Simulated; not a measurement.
# Amorphous 88TeO₂–12Bi₂O₃ (mol %): pair distribution functions

Amorphous 88TeO₂–12Bi₂O₃ (mol %) at 5.74 g/cm³. 107 atoms were held at 1800 K for 1 ps with the machine-learned potential MACE-MP-0b2 and cooled to 300 K within 6.6 ps, a quench that leaves the atoms little time to order. After that cell and atoms were relaxed with r²SCAN, which took the density from 6.03 to 5.74 g/cm³. g(r) compares the number of pairs at each distance with that of a uniform spread of atoms; distances are smeared by 0.07 Å.

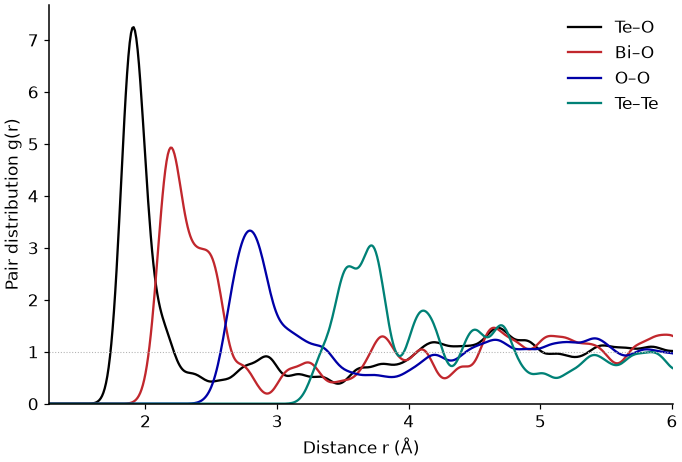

g(r) of Te–O peaks at 1.9 Å. Counted to 2.5 Å, a Te atom has 3.7 O neighbours on average, and 0.1 Å less or more makes that 3.6 or 3.9. g(r) of Bi–O peaks at 2.2 Å. Counted to 2.9 Å, a Bi atom has 5.5 O neighbours on average, and 0.1 Å less makes that 5.4. The curves end at 6.0 Å, half the width of the periodic box.

Values given without a source come from calculations.

Run time: 31 min on 4 threads of Arm Neoverse V1, shared host (cell relaxation, r2SCAN, Bi8Te29O70, 107 atoms, k-mesh 1×1×1, cutoff 500 eV).
